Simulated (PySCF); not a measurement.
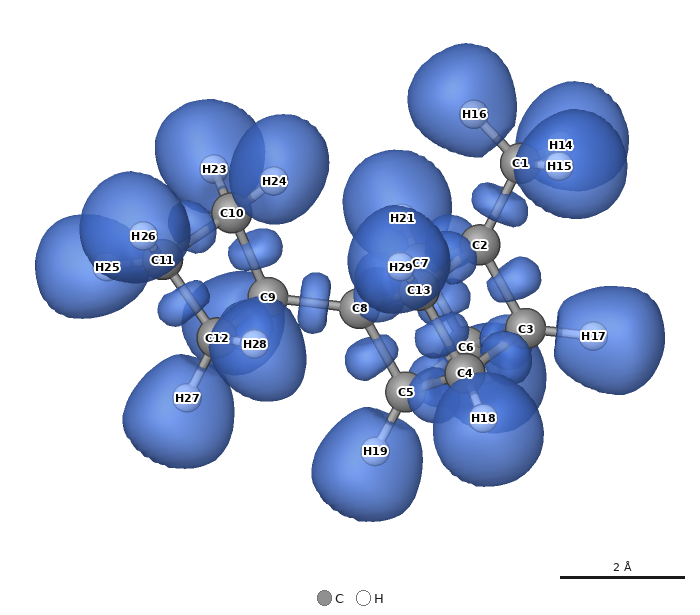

Figure 1: C$_{13}$H$_{16}$. Isosurface of the ELF at 0.8 (blue), seen at a tilt. Core shells and regions of very low density are left out.

Geometry: PBE0-D3(BJ)/def2-SVP.

All numbers below come from wB97X-D/def2-SVPD, SCF density, gas phase (PySCF).

```yaml
atoms:
  - { symbol: C, position_ang: [-2.1544, -2.0894, 0.9320] }
  - { symbol: C, position_ang: [-1.3944, -0.8949, 0.4535] }
  - { symbol: C, position_ang: [-1.9645, 0.5545, 0.3175] }
  - { symbol: C, position_ang: [-0.6787, 1.1238, 0.9892] }
  - { symbol: C, position_ang: [-0.0102, 1.2609, -0.4111] }
  - { symbol: C, position_ang: [-1.2939, 0.6869, -1.0829] }
  - { symbol: C, position_ang: [-0.7241, -0.7568, -0.9505] }
  - { symbol: C, position_ang: [0.5653, -0.1865, -0.2772] }
  - { symbol: C, position_ang: [1.9590, -0.5936, -0.6133] }
  - { symbol: C, position_ang: [2.4177, -2.0320, -0.2811] }
  - { symbol: C, position_ang: [3.7843, -1.4582, 0.1375] }
  - { symbol: C, position_ang: [3.1243, -0.0717, 0.2582] }
  - { symbol: C, position_ang: [-0.1084, -0.3187, 1.1279] }
  - { symbol: H, position_ang: [-3.0268, -2.2891, 0.2881] }
  - { symbol: H, position_ang: [-2.5217, -1.9406, 1.9608] }
  - { symbol: H, position_ang: [-1.5178, -2.9895, 0.9269] }
  - { symbol: H, position_ang: [-2.9952, 0.8465, 0.5603] }
  - { symbol: H, position_ang: [-0.6611, 1.8894, 1.7758] }
  - { symbol: H, position_ang: [0.5611, 2.1302, -0.7632] }
  - { symbol: H, position_ang: [-1.7769, 1.0979, -1.9789] }
  - { symbol: H, position_ang: [-0.7381, -1.5282, -1.7329] }
  - { symbol: H, position_ang: [2.1548, -0.3717, -1.6778] }
  - { symbol: H, position_ang: [2.3901, -2.7819, -1.0859] }
  - { symbol: H, position_ang: [1.8632, -2.4298, 0.5843] }
  - { symbol: H, position_ang: [4.5081, -1.4910, -0.6915] }
  - { symbol: H, position_ang: [4.2669, -1.8785, 1.0327] }
  - { symbol: H, position_ang: [3.6837, 0.8058, -0.0994] }
  - { symbol: H, position_ang: [2.7847, 0.1273, 1.2874] }
  - { symbol: H, position_ang: [0.3662, -0.7349, 2.0278] }
```

**Describe the localisation domains.**

The ELF exceeds this value in 18 regions between bonded C–C atoms (shared pairs) and 16 regions around hydrogen nuclei. Profiles from the grid: C–C (1.49 Å): the ELF peaks at about 0.95 between the atoms, as expected for a covalent bond. C–H (1.10 Å): the ELF climbs to about 1 towards the hydrogen, as it does in any bond to H; a covalent bond by its length.

The TDDFT wB97X-D/def2-SVPD run behind this (29 atoms in its input) took 2.3 min (wall time) on 2 threads of Intel Xeon 6975P-C, with a peak memory of 2.6 GiB. The host was shared, so the time is rough.
